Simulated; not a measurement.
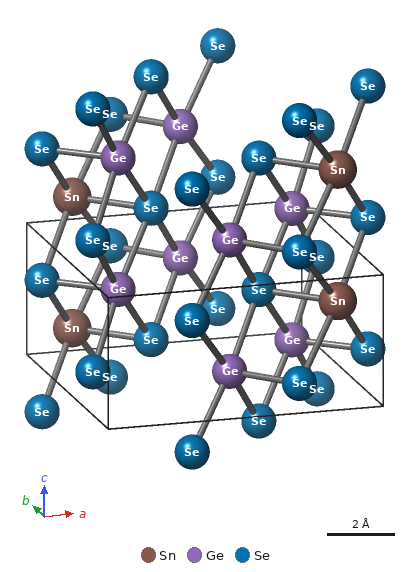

This is the input geometry for a relaxation of crystalline SnGe2Se3 (a generated structure, set up in Cmcm). The picture is a ball-and-stick view of the cell of the calculation, repeated 1 × 1 × 2 with one cell outlined, seen slightly off an axis.

Level of theory: DFT PBE, scalar-relativistic, plane waves, PAW.

Input
```yaml
crystal:
  lattice:
    - [6.19252212, -6.1323849663, 0.0]
    - [6.19252212, 6.1323849663, 0.0]
    - [0.0, 0.0, 4.1366145317]
  atoms:
    - { symbol: Sn, position: [0.8721130927, 0.1278869073, 0.75] }
    - { symbol: Sn, position: [0.1278869073, 0.8721130927, 0.25] }
    - { symbol: Ge, position: [0.1824072223, 0.4951599607, 0.75] }
    - { symbol: Ge, position: [0.5048400393, 0.8175927777, 0.75] }
    - { symbol: Ge, position: [0.4951599607, 0.1824072223, 0.25] }
    - { symbol: Ge, position: [0.8175927777, 0.5048400393, 0.25] }
    - { symbol: Se, position: [0.9625872094, 0.6840485326, 0.75] }
    - { symbol: Se, position: [0.6508142961, 0.3491857039, 0.75] }
    - { symbol: Se, position: [0.3159514674, 0.0374127906, 0.75] }
    - { symbol: Se, position: [0.6840485326, 0.9625872094, 0.25] }
    - { symbol: Se, position: [0.3491857039, 0.6508142961, 0.25] }
    - { symbol: Se, position: [0.0374127906, 0.3159514674, 0.25] }
basis:
  ecutwfc: 420
kpoints:
  mp_grid: { grid: [4, 4, 8] }
hamiltonian:
  xc: pbe
scf:
  occupations: { method: gaussian, width: 0.02 }
output:
  forces: true
  stress: true
  eigenvalues: true
relax:
  adjacent_minimum: "off"
  f_tol: 0.01
  max_steps: 80
  cell: { stress_tol: 0.05 }
```

Command:
```bash
dft run input.yaml --threads 1 --pin off --max-ram 2560MiB --backend cpu --events-out ev --progress --plain --runs-dir out
```

What does the optimiser find from here?

Answer. The energy falls by 0.3 meV per atom in 3 accepted moves (5 points after the start). The largest force component goes from 0.1 to 0.0044 eV/Å. The pressure goes from 0.21 to −0.01 GPa. The line search rejected the trial step at point 1 of the run. At 1 point the geometry stayed and the basis and grid were re-selected for the new cell (energy shift of less than 0.05 meV per atom at most each time). The largest moves relative to the cell, 0.023 Å, are those of Sn1 and Sn2. Sn2 goes along [−1 1 0]. Largest moves by element: Sn 0.023 Å, Ge 0.022 Å, Se 0.015 Å. Cell: a = b 8.715 → 8.683 Å (−0.4 %), c 4.137 → 4.139 Å (+0.1 %), γ 89.4° → 89.1°. Volume −0.7 %. Some distances before and after: Sn1–Se8 2.714 → 2.733 Å, Ge3–Se7 2.514 → 2.526 Å. The space group stays Cmcm (No. 63). The run took 6.1 min on 1 thread of AMD EPYC 7R43 64-Core Processor (Zen 3), with other jobs on the host, peak memory 1.2 GiB.

History of the run:

```json
{"step": "0", "E − E(0), meV/atom": "0.00", "largest force component, eV/Å": "0.1021", "pressure, GPa": "0.21", "volume, Å³/atom": "26.181", "note": ""}
{"step": "1", "E − E(0), meV/atom": "0.00", "largest force component, eV/Å": "0.0936", "pressure, GPa": "-0.15", "volume, Å³/atom": "26.114", "note": "rejected"}
{"step": "2", "E − E(0), meV/atom": "-0.31", "largest force component, eV/Å": "0.0128", "pressure, GPa": "-0.03", "volume, Å³/atom": "26.124", "note": ""}
{"step": "3", "E − E(0), meV/atom": "-0.34", "largest force component, eV/Å": "0.0048", "pressure, GPa": "-0.02", "volume, Å³/atom": "26.067", "note": ""}
{"step": "4", "E − E(0), meV/atom": "-0.36", "largest force component, eV/Å": "0.0044", "pressure, GPa": "-0.01", "volume, Å³/atom": "26.002", "note": ""}
{"step": "5", "E − E(0), meV/atom": "-0.34", "largest force component, eV/Å": "0.0044", "pressure, GPa": "-0.01", "volume, Å³/atom": "26.002", "note": "same geometry, new basis"}
```

The structure at the end:

```
CELL_PARAMETERS angstrom
6.19076 -6.08904 0.00000
6.19076 6.08904 0.00000
0.00000 0.00000 4.13873
ATOMIC_POSITIONS crystal
Sn 0.87401 0.12599 0.75000
Sn 0.12599 0.87401 0.25000
Ge 0.18426 0.49348 0.75000
Ge 0.50652 0.81574 0.75000
Ge 0.49348 0.18426 0.25000
Ge 0.81574 0.50652 0.25000
Se 0.96179 0.68459 0.75000
Se 0.64962 0.35038 0.75000
Se 0.31541 0.03821 0.75000
Se 0.68459 0.96179 0.25000
Se 0.35038 0.64962 0.25000
Se 0.03821 0.31541 0.25000
```
